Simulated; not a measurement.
**Run report: Ge2H6, molecular dynamics (part 1 of 3)**

System: Ge2H6.
Method: RKS LDA/def2-SVP.

It belongs to a series of runs on one base structure; here: dynamics from the start. Figures and captions count atoms from 1; the log counts them from 0 in places.

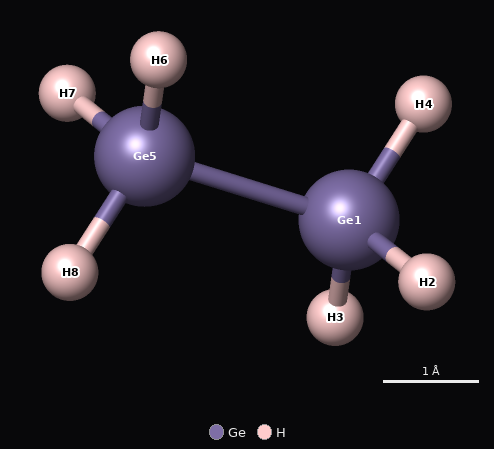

Figure 1. The starting structure (ball-and-stick view, seen at a tilt; atoms are numbered from 1 in the order of the input). Sticks mark near contacts. Bond lengths as drawn: Ge–Ge 2.39 Å and Ge–H 1.54 Å.

## Input file
```yaml
crystal:
  periodic: [false, false, false]
  atoms:
    - { symbol: Ge, position_ang: [-0.001501, -0.002815, -0.001012] }
    - { symbol: H, position_ang: [0.561586, -0.247238, 1.416574] }
    - { symbol: H, position_ang: [1.171547, 0.362655, -0.937194] }
    - { symbol: H, position_ang: [-0.974431, 1.195776, 0.05672] }
    - { symbol: Ge, position_ang: [-1.12903, -1.956059, -0.798384] }
    - { symbol: H, position_ang: [-2.293836, -2.328786, 0.145188] }
    - { symbol: H, position_ang: [-1.703355, -1.70869, -2.211005] }
    - { symbol: H, position_ang: [-0.15258, -3.151143, -0.867287] }
basis:
  gaussian: { orbitals: def2-SVP }
hamiltonian:
  xc: lda
md:
  timestep: 0.25
  n_steps: 300
  ensemble: nve
  temperature: 2000.0
  initial_velocities: maxwell_boltzmann
  seed: 479331
```

Hardware: 2 threads of AMD EPYC (Zen 3), 32 GiB of memory available, shared host.

Launched with:
```bash
dft run input.yaml --threads 2 --pin off --max-ram 3072MiB --backend cpu --events-out ev --progress --plain --runs-dir out
```

## Log
```
Engine: dft, x86_64-unknown-linux-gnu
Functional definition: SPW92
  exchange = slater_x
  correlation = pw_c
1050 factors; their error is unknown
mean field evaluation 1: about -112944.5778 eV, gradient 3.2e1 eV
mean field evaluation 2: about -112945.2015 eV, gradient 3.2e1 eV
mean field evaluation 4: about -112945.9991 eV, gradient 7.8e-1 eV
mean field evaluation 8: about -112945.9327 eV, gradient 1.6e-3 eV
mean field -112945.93272540 eV, -4150.6864701556 hartree, gradient 7.0e-6 eV, S^2 0.000000; 0 other end points of the search recorded, 0 dependent functions left out
the calculation of the forces begins
reference -112945.93276039 eV, -4150.6864714413 hartree; 35, 35 occupied and 59, 59 virtual orbitals, 1050 factors
md step     0: t =     0.00 fs  T =  2000.0 K  F+E_penalty+E_count = -112945.93272540 eV  E_kin = 1.551120 eV  conserved = -112944.38160541 eV  (22 SCF iters)
these checks for a lower state are left out or cut short: starts, cluster_reference, orbital_swaps, neighbouring_geometries, increment
1050 factors; their error is unknown
mean field evaluation 16: about -112945.9271 eV, gradient 4.7e-2 eV
mean field -112945.92712670 eV, -4150.6862644070 hartree, gradient 2.0e-5 eV, S^2 0.000000; 0 other end points of the search recorded, 0 dependent functions left out
the calculation of the forces begins
reference -112945.92716167 eV, -4150.6862656924 hartree; 35, 35 occupied and 59, 59 virtual orbitals, 1050 factors
md step     1: t =     0.25 fs  T =  1992.7 K  F+E_penalty+E_count = -112945.92712670 eV  E_kin = 1.545495 eV  conserved = -112944.38163166 eV  (22 SCF iters)
[... from here on the SCF iterations and repeated set-up lines of each step are left out, up to the last step ...]
md step     2: t =     0.50 fs  T =  1970.0 K  F+E_penalty+E_count = -112945.90951153 eV  E_kin = 1.527885 eV  conserved = -112944.38162615 eV  (23 SCF iters)
md step     3: t =     0.75 fs  T =  1932.2 K  F+E_penalty+E_count = -112945.88012456 eV  E_kin = 1.498541 eV  conserved = -112944.38158385 eV  (23 SCF iters)
md step     4: t =     1.00 fs  T =  1880.3 K  F+E_penalty+E_count = -112945.83978164 eV  E_kin = 1.458281 eV  conserved = -112944.38150092 eV  (23 SCF iters)
md step     5: t =     1.25 fs  T =  1816.2 K  F+E_penalty+E_count = -112945.78991500 eV  E_kin = 1.408537 eV  conserved = -112944.38137786 eV  (23 SCF iters)
md step     6: t =     1.50 fs  T =  1742.4 K  F+E_penalty+E_count = -112945.73256985 eV  E_kin = 1.351352 eV  conserved = -112944.38121771 eV  (23 SCF iters)
md step     7: t =     1.75 fs  T =  1662.4 K  F+E_penalty+E_count = -112945.67034827 eV  E_kin = 1.289320 eV  conserved = -112944.38102795 eV  (23 SCF iters)
md step     8: t =     2.00 fs  T =  1580.1 K  F+E_penalty+E_count = -112945.60628695 eV  E_kin = 1.225466 eV  conserved = -112944.38082046 eV  (22 SCF iters)
md step     9: t =     2.25 fs  T =  1499.6 K  F+E_penalty+E_count = -112945.54366914 eV  E_kin = 1.163058 eV  conserved = -112944.38061129 eV  (23 SCF iters)
md step    10: t =     2.50 fs  T =  1425.2 K  F+E_penalty+E_count = -112945.48577997 eV  E_kin = 1.105361 eV  conserved = -112944.38041851 eV  (23 SCF iters)
md step    11: t =     2.75 fs  T =  1360.8 K  F+E_penalty+E_count = -112945.43562960 eV  E_kin = 1.055370 eV  conserved = -112944.38025988 eV  (23 SCF iters)
md step    12: t =     3.00 fs  T =  1309.4 K  F+E_penalty+E_count = -112945.39567911 eV  E_kin = 1.015527 eV  conserved = -112944.38015224 eV  (23 SCF iters)
md step    13: t =     3.25 fs  T =  1273.3 K  F+E_penalty+E_count = -112945.36760030 eV  E_kin = 0.987495 eV  conserved = -112944.38010567 eV  (23 SCF iters)
md step    14: t =     3.50 fs  T =  1253.3 K  F+E_penalty+E_count = -112945.35211667 eV  E_kin = 0.971993 eV  conserved = -112944.38012409 eV  (23 SCF iters)
md step    15: t =     3.75 fs  T =  1249.1 K  F+E_penalty+E_count = -112945.34894314 eV  E_kin = 0.968739 eV  conserved = -112944.38020400 eV  (23 SCF iters)
md step    16: t =     4.00 fs  T =  1259.1 K  F+E_penalty+E_count = -112945.35683844 eV  E_kin = 0.976502 eV  conserved = -112944.38033608 eV  (23 SCF iters)
md step    17: t =     4.25 fs  T =  1280.7 K  F+E_penalty+E_count = -112945.37375485 eV  E_kin = 0.993251 eV  conserved = -112944.38050337 eV  (23 SCF iters)
md step    18: t =     4.50 fs  T =  1310.5 K  F+E_penalty+E_count = -112945.39707241 eV  E_kin = 1.016384 eV  conserved = -112944.38068882 eV  (23 SCF iters)
md step    19: t =     4.75 fs  T =  1344.8 K  F+E_penalty+E_count = -112945.42386438 eV  E_kin = 1.042990 eV  conserved = -112944.38087456 eV  (24 SCF iters)
md step    20: t =     5.00 fs  T =  1379.8 K  F+E_penalty+E_count = -112945.45116855 eV  E_kin = 1.070123 eV  conserved = -112944.38104564 eV  (23 SCF iters)
md step    21: t =     5.25 fs  T =  1411.9 K  F+E_penalty+E_count = -112945.47622275 eV  E_kin = 1.095034 eV  conserved = -112944.38118894 eV  (23 SCF iters)
md step    22: t =     5.50 fs  T =  1438.1 K  F+E_penalty+E_count = -112945.49665398 eV  E_kin = 1.115355 eV  conserved = -112944.38129945 eV  (22 SCF iters)
md step    23: t =     5.75 fs  T =  1456.0 K  F+E_penalty+E_count = -112945.51058980 eV  E_kin = 1.129217 eV  conserved = -112944.38137265 eV  (22 SCF iters)
md step    24: t =     6.00 fs  T =  1463.9 K  F+E_penalty+E_count = -112945.51671873 eV  E_kin = 1.135309 eV  conserved = -112944.38140971 eV  (23 SCF iters)
md step    25: t =     6.25 fs  T =  1460.7 K  F+E_penalty+E_count = -112945.51428574 eV  E_kin = 1.132872 eV  conserved = -112944.38141346 eV  (23 SCF iters)
md step    26: t =     6.50 fs  T =  1446.3 K  F+E_penalty+E_count = -112945.50305062 eV  E_kin = 1.121661 eV  conserved = -112944.38138948 eV  (23 SCF iters)
md step    27: t =     6.75 fs  T =  1420.7 K  F+E_penalty+E_count = -112945.48321506 eV  E_kin = 1.101872 eV  conserved = -112944.38134311 eV  (23 SCF iters)
md step    28: t =     7.00 fs  T =  1384.9 K  F+E_penalty+E_count = -112945.45534028 eV  E_kin = 1.074060 eV  conserved = -112944.38128065 eV  (23 SCF iters)
md step    29: t =     7.25 fs  T =  1339.7 K  F+E_penalty+E_count = -112945.42025866 eV  E_kin = 1.039052 eV  conserved = -112944.38120709 eV  (23 SCF iters)
md step    30: t =     7.50 fs  T =  1286.6 K  F+E_penalty+E_count = -112945.37899311 eV  E_kin = 0.997866 eV  conserved = -112944.38112700 eV  (23 SCF iters)
md step    31: t =     7.75 fs  T =  1227.0 K  F+E_penalty+E_count = -112945.33268670 eV  E_kin = 0.951640 eV  conserved = -112944.38104692 eV  (23 SCF iters)
md step    32: t =     8.00 fs  T =  1162.5 K  F+E_penalty+E_count = -112945.28253296 eV  E_kin = 0.901567 eV  conserved = -112944.38096557 eV  (23 SCF iters)
md step    33: t =     8.25 fs  T =  1094.5 K  F+E_penalty+E_count = -112945.22974081 eV  E_kin = 0.848854 eV  conserved = -112944.38088697 eV  (23 SCF iters)
md step    34: t =     8.50 fs  T =  1024.6 K  F+E_penalty+E_count = -112945.17549047 eV  E_kin = 0.794677 eV  conserved = -112944.38081334 eV  (23 SCF iters)
md step    35: t =     8.75 fs  T =   954.4 K  F+E_penalty+E_count = -112945.12090686 eV  E_kin = 0.740163 eV  conserved = -112944.38074407 eV  (23 SCF iters)
md step    36: t =     9.00 fs  T =   885.0 K  F+E_penalty+E_count = -112945.06704746 eV  E_kin = 0.686367 eV  conserved = -112944.38068090 eV  (24 SCF iters)
md step    37: t =     9.25 fs  T =   817.8 K  F+E_penalty+E_count = -112945.01488722 eV  E_kin = 0.634263 eV  conserved = -112944.38062376 eV  (24 SCF iters)
md step    38: t =     9.50 fs  T =   754.0 K  F+E_penalty+E_count = -112944.96531471 eV  E_kin = 0.584742 eV  conserved = -112944.38057273 eV  (24 SCF iters)
md step    39: t =     9.75 fs  T =   694.5 K  F+E_penalty+E_count = -112944.91912931 eV  E_kin = 0.538601 eV  conserved = -112944.38052790 eV  (24 SCF iters)
md step    40: t =    10.00 fs  T =   640.2 K  F+E_penalty+E_count = -112944.87704011 eV  E_kin = 0.496551 eV  conserved = -112944.38048883 eV  (24 SCF iters)
md step    41: t =    10.25 fs  T =   592.1 K  F+E_penalty+E_count = -112944.83966723 eV  E_kin = 0.459212 eV  conserved = -112944.38045551 eV  (25 SCF iters)
md step    42: t =    10.50 fs  T =   550.7 K  F+E_penalty+E_count = -112944.80754211 eV  E_kin = 0.427114 eV  conserved = -112944.38042817 eV  (25 SCF iters)
md step    43: t =    10.75 fs  T =   516.7 K  F+E_penalty+E_count = -112944.78110680 eV  E_kin = 0.400701 eV  conserved = -112944.38040630 eV  (25 SCF iters)
md step    44: t =    11.00 fs  T =   490.4 K  F+E_penalty+E_count = -112944.76071470 eV  E_kin = 0.380325 eV  conserved = -112944.38038993 eV  (24 SCF iters)
md step    45: t =    11.25 fs  T =   472.2 K  F+E_penalty+E_count = -112944.74662817 eV  E_kin = 0.366249 eV  conserved = -112944.38037883 eV  (24 SCF iters)
md step    46: t =    11.50 fs  T =   462.4 K  F+E_penalty+E_count = -112944.73901796 eV  E_kin = 0.358644 eV  conserved = -112944.38037427 eV  (20 SCF iters)
md step    47: t =    11.75 fs  T =   461.1 K  F+E_penalty+E_count = -112944.73795690 eV  E_kin = 0.357581 eV  conserved = -112944.38037602 eV  (20 SCF iters)
md step    48: t =    12.00 fs  T =   468.1 K  F+E_penalty+E_count = -112944.74341755 eV  E_kin = 0.363033 eV  conserved = -112944.38038410 eV  (24 SCF iters)
md step    49: t =    12.25 fs  T =   483.4 K  F+E_penalty+E_count = -112944.75526823 eV  E_kin = 0.374869 eV  conserved = -112944.38039924 eV  (25 SCF iters)
md step    50: t =    12.50 fs  T =   506.5 K  F+E_penalty+E_count = -112944.77326710 eV  E_kin = 0.392845 eV  conserved = -112944.38042161 eV  (25 SCF iters)
md step    51: t =    12.75 fs  T =   537.2 K  F+E_penalty+E_count = -112944.79705817 eV  E_kin = 0.416607 eV  conserved = -112944.38045142 eV  (25 SCF iters)
md step    52: t =    13.00 fs  T =   574.7 K  F+E_penalty+E_count = -112944.82616757 eV  E_kin = 0.445678 eV  conserved = -112944.38048922 eV  (25 SCF iters)
md step    53: t =    13.25 fs  T =   618.2 K  F+E_penalty+E_count = -112944.85999941 eV  E_kin = 0.479464 eV  conserved = -112944.38053514 eV  (25 SCF iters)
md step    54: t =    13.50 fs  T =   666.9 K  F+E_penalty+E_count = -112944.89783394 eV  E_kin = 0.517245 eV  conserved = -112944.38058906 eV  (24 SCF iters)
md step    55: t =    13.75 fs  T =   719.7 K  F+E_penalty+E_count = -112944.93882786 eV  E_kin = 0.558176 eV  conserved = -112944.38065141 eV  (24 SCF iters)
md step    56: t =    14.00 fs  T =   775.3 K  F+E_penalty+E_count = -112944.98201492 eV  E_kin = 0.601293 eV  conserved = -112944.38072189 eV  (24 SCF iters)
md step    57: t =    14.25 fs  T =   832.3 K  F+E_penalty+E_count = -112945.02631116 eV  E_kin = 0.645511 eV  conserved = -112944.38079991 eV  (23 SCF iters)
md step    58: t =    14.50 fs  T =   889.2 K  F+E_penalty+E_count = -112945.07052410 eV  E_kin = 0.689639 eV  conserved = -112944.38088490 eV  (23 SCF iters)
md step    59: t =    14.75 fs  T =   944.3 K  F+E_penalty+E_count = -112945.11336618 eV  E_kin = 0.732390 eV  conserved = -112944.38097578 eV  (23 SCF iters)
md step    60: t =    15.00 fs  T =   995.9 K  F+E_penalty+E_count = -112945.15347416 eV  E_kin = 0.772404 eV  conserved = -112944.38106974 eV  (23 SCF iters)
md step    61: t =    15.25 fs  T =  1042.2 K  F+E_penalty+E_count = -112945.18944255 eV  E_kin = 0.808276 eV  conserved = -112944.38116647 eV  (24 SCF iters)
md step    62: t =    15.50 fs  T =  1081.3 K  F+E_penalty+E_count = -112945.21985744 eV  E_kin = 0.838595 eV  conserved = -112944.38126254 eV  (22 SCF iters)
md step    63: t =    15.75 fs  T =  1111.4 K  F+E_penalty+E_count = -112945.24334711 eV  E_kin = 0.861995 eV  conserved = -112944.38135178 eV  (23 SCF iters)
md step    64: t =    16.00 fs  T =  1131.1 K  F+E_penalty+E_count = -112945.25865293 eV  E_kin = 0.877221 eV  conserved = -112944.38143204 eV  (23 SCF iters)
md step    65: t =    16.25 fs  T =  1138.8 K  F+E_penalty+E_count = -112945.26469677 eV  E_kin = 0.883201 eV  conserved = -112944.38149618 eV  (23 SCF iters)
md step    66: t =    16.50 fs  T =  1133.5 K  F+E_penalty+E_count = -112945.26067416 eV  E_kin = 0.879136 eV  conserved = -112944.38153857 eV  (23 SCF iters)
md step    67: t =    16.75 fs  T =  1114.8 K  F+E_penalty+E_count = -112945.24614539 eV  E_kin = 0.864593 eV  conserved = -112944.38155205 eV  (23 SCF iters)
md step    68: t =    17.00 fs  T =  1082.6 K  F+E_penalty+E_count = -112945.22113336 eV  E_kin = 0.839602 eV  conserved = -112944.38153109 eV  (23 SCF iters)
md step    69: t =    17.25 fs  T =  1037.6 K  F+E_penalty+E_count = -112945.18620839 eV  E_kin = 0.804737 eV  conserved = -112944.38147107 eV  (23 SCF iters)
md step    70: t =    17.50 fs  T =   981.5 K  F+E_penalty+E_count = -112945.14255209 eV  E_kin = 0.761183 eV  conserved = -112944.38136901 eV  (23 SCF iters)
md step    71: t =    17.75 fs  T =   916.4 K  F+E_penalty+E_count = -112945.09198638 eV  E_kin = 0.710759 eV  conserved = -112944.38122736 eV  (23 SCF iters)
md step    72: t =    18.00 fs  T =   845.7 K  F+E_penalty+E_count = -112945.03694150 eV  E_kin = 0.655891 eV  conserved = -112944.38105020 eV  (23 SCF iters)
md step    73: t =    18.25 fs  T =   773.0 K  F+E_penalty+E_count = -112944.98036714 eV  E_kin = 0.599519 eV  conserved = -112944.38084817 eV  (23 SCF iters)
md step    74: t =    18.50 fs  T =   702.6 K  F+E_penalty+E_count = -112944.92556612 eV  E_kin = 0.544930 eV  conserved = -112944.38063609 eV  (23 SCF iters)
md step    75: t =    18.75 fs  T =   638.9 K  F+E_penalty+E_count = -112944.87596345 eV  E_kin = 0.495531 eV  conserved = -112944.38043214 eV  (23 SCF iters)
md step    76: t =    19.00 fs  T =   586.1 K  F+E_penalty+E_count = -112944.83482581 eV  E_kin = 0.454570 eV  conserved = -112944.38025586 eV  (23 SCF iters)
md step    77: t =    19.25 fs  T =   547.8 K  F+E_penalty+E_count = -112944.80496154 eV  E_kin = 0.424836 eV  conserved = -112944.38012542 eV  (23 SCF iters)
md step    78: t =    19.50 fs  T =   526.6 K  F+E_penalty+E_count = -112944.78844200 eV  E_kin = 0.408386 eV  conserved = -112944.38005605 eV  (23 SCF iters)
md step    79: t =    19.75 fs  T =   523.9 K  F+E_penalty+E_count = -112944.78637948 eV  E_kin = 0.406325 eV  conserved = -112944.38005413 eV  (22 SCF iters)
md step    80: t =    20.00 fs  T =   539.9 K  F+E_penalty+E_count = -112944.79881056 eV  E_kin = 0.418690 eV  conserved = -112944.38012077 eV  (23 SCF iters)
md step    81: t =    20.25 fs  T =   573.1 K  F+E_penalty+E_count = -112944.82468844 eV  E_kin = 0.444440 eV  conserved = -112944.38024834 eV  (22 SCF iters)
md step    82: t =    20.50 fs  T =   620.9 K  F+E_penalty+E_count = -112944.86199861 eV  E_kin = 0.481576 eV  conserved = -112944.38042281 eV  (22 SCF iters)
md step    83: t =    20.75 fs  T =   680.0 K  F+E_penalty+E_count = -112944.90797299 eV  E_kin = 0.527347 eV  conserved = -112944.38062590 eV  (24 SCF iters)
md step    84: t =    21.00 fs  T =   746.0 K  F+E_penalty+E_count = -112944.95936971 eV  E_kin = 0.578532 eV  conserved = -112944.38083785 eV  (23 SCF iters)
md step    85: t =    21.25 fs  T =   814.6 K  F+E_penalty+E_count = -112945.01277633 eV  E_kin = 0.631736 eV  conserved = -112944.38104025 eV  (23 SCF iters)
md step    86: t =    21.50 fs  T =   881.5 K  F+E_penalty+E_count = -112945.06489538 eV  E_kin = 0.683678 eV  conserved = -112944.38121751 eV  (23 SCF iters)
md step    87: t =    21.75 fs  T =   943.1 K  F+E_penalty+E_count = -112945.11278139 eV  E_kin = 0.731423 eV  conserved = -112944.38135840 eV  (22 SCF iters)
md step    88: t =    22.00 fs  T =   996.1 K  F+E_penalty+E_count = -112945.15401301 eV  E_kin = 0.772553 eV  conserved = -112944.38145995 eV  (23 SCF iters)
md step    89: t =    22.25 fs  T =  1038.3 K  F+E_penalty+E_count = -112945.18678033 eV  E_kin = 0.805261 eV  conserved = -112944.38151933 eV  (23 SCF iters)
md step    90: t =    22.50 fs  T =  1068.1 K  F+E_penalty+E_count = -112945.20991813 eV  E_kin = 0.828379 eV  conserved = -112944.38153946 eV  (23 SCF iters)
md step    91: t =    22.75 fs  T =  1084.8 K  F+E_penalty+E_count = -112945.22287449 eV  E_kin = 0.841349 eV  conserved = -112944.38152508 eV  (23 SCF iters)
md step    92: t =    23.00 fs  T =  1088.5 K  F+E_penalty+E_count = -112945.22564380 eV  E_kin = 0.844161 eV  conserved = -112944.38148246 eV  (23 SCF iters)
md step    93: t =    23.25 fs  T =  1079.6 K  F+E_penalty+E_count = -112945.21867606 eV  E_kin = 0.837257 eV  conserved = -112944.38141862 eV  (22 SCF iters)
md step    94: t =    23.50 fs  T =  1059.2 K  F+E_penalty+E_count = -112945.20277603 eV  E_kin = 0.821436 eV  conserved = -112944.38133973 eV  (23 SCF iters)
md step    95: t =    23.75 fs  T =  1028.6 K  F+E_penalty+E_count = -112945.17900757 eV  E_kin = 0.797755 eV  conserved = -112944.38125283 eV  (23 SCF iters)
md step    96: t =    24.00 fs  T =   989.5 K  F+E_penalty+E_count = -112945.14860013 eV  E_kin = 0.767439 eV  conserved = -112944.38116135 eV  (23 SCF iters)
md step    97: t =    24.25 fs  T =   943.6 K  F+E_penalty+E_count = -112945.11287697 eV  E_kin = 0.731808 eV  conserved = -112944.38106920 eV  (22 SCF iters)
md step    98: t =    24.50 fs  T =   892.5 K  F+E_penalty+E_count = -112945.07319182 eV  E_kin = 0.692213 eV  conserved = -112944.38097914 eV  (23 SCF iters)
md step    99: t =    24.75 fs  T =   838.1 K  F+E_penalty+E_count = -112945.03088192 eV  E_kin = 0.649988 eV  conserved = -112944.38089370 eV  (23 SCF iters)
md step   100: t =    25.00 fs  T =   781.9 K  F+E_penalty+E_count = -112944.98723219 eV  E_kin = 0.606418 eV  conserved = -112944.38081405 eV  (23 SCF iters)
md step   101: t =    25.25 fs  T =   725.6 K  F+E_penalty+E_count = -112944.94345259 eV  E_kin = 0.562712 eV  conserved = -112944.38074091 eV  (23 SCF iters)
md step   102: t =    25.50 fs  T =   670.5 K  F+E_penalty+E_count = -112944.90066357 eV  E_kin = 0.519989 eV  conserved = -112944.38067500 eV  (23 SCF iters)
md step   103: t =    25.75 fs  T =   618.0 K  F+E_penalty+E_count = -112944.85988750 eV  E_kin = 0.479271 eV  conserved = -112944.38061696 eV  (23 SCF iters)
md step   104: t =    26.00 fs  T =   569.2 K  F+E_penalty+E_count = -112944.82204231 eV  E_kin = 0.441477 eV  conserved = -112944.38056494 eV  (25 SCF iters)
md step   105: t =    26.25 fs  T =   525.3 K  F+E_penalty+E_count = -112944.78794530 eV  E_kin = 0.407426 eV  conserved = -112944.38051967 eV  (23 SCF iters)
md step   106: t =    26.50 fs  T =   487.2 K  F+E_penalty+E_count = -112944.75831019 eV  E_kin = 0.377829 eV  conserved = -112944.38048121 eV  (23 SCF iters)
md step   107: t =    26.75 fs  T =   455.5 K  F+E_penalty+E_count = -112944.73374847 eV  E_kin = 0.353299 eV  conserved = -112944.38044959 eV  (23 SCF iters)
md step   108: t =    27.00 fs  T =   431.1 K  F+E_penalty+E_count = -112944.71476921 eV  E_kin = 0.334345 eV  conserved = -112944.38042406 eV  (24 SCF iters)
md step   109: t =    27.25 fs  T =   414.4 K  F+E_penalty+E_count = -112944.70178059 eV  E_kin = 0.321376 eV  conserved = -112944.38040502 eV  (24 SCF iters)
md step   110: t =    27.50 fs  T =   405.8 K  F+E_penalty+E_count = -112944.69508721 eV  E_kin = 0.314695 eV  conserved = -112944.38039257 eV  (24 SCF iters)
md step   111: t =    27.75 fs  T =   405.5 K  F+E_penalty+E_count = -112944.69488814 eV  E_kin = 0.314501 eV  conserved = -112944.38038688 eV  (24 SCF iters)
```

Time and hardware: the LDA/def2-SVP dynamics run behind this (8 atoms in its input) took 3.4 min of wall time on 2 threads of AMD EPYC 7R43 (Zen 3). The machine was shared with other jobs. The program was a development build.
